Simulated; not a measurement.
# Free-standing square Co monolayer, spacing 2.5 A: how its atoms lie

Free-standing square Co monolayer, spacing 2.5 A; a = 2.500 Å in the plane. The picture shows the structure after relaxing the atoms with PBE.

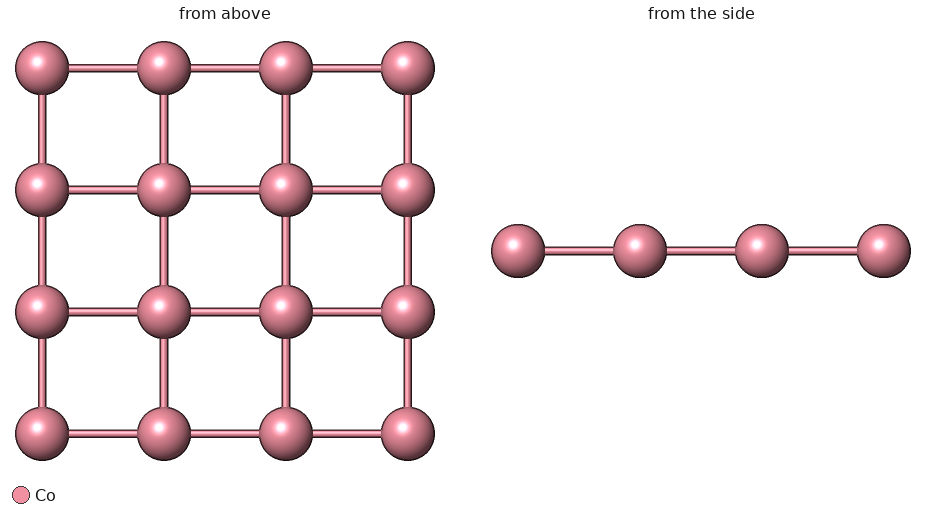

All atoms lie in one plane. Around each Co lie four Co, in a flat square, 2.50 Å away.

Cost of the run (relaxation of atoms, PBE, spin-polarised, Co, 1 atom, k-mesh 18×18×1, cutoff 420 eV): 2.9 s of wall time on 4 threads of Arm Neoverse V1, shared host.
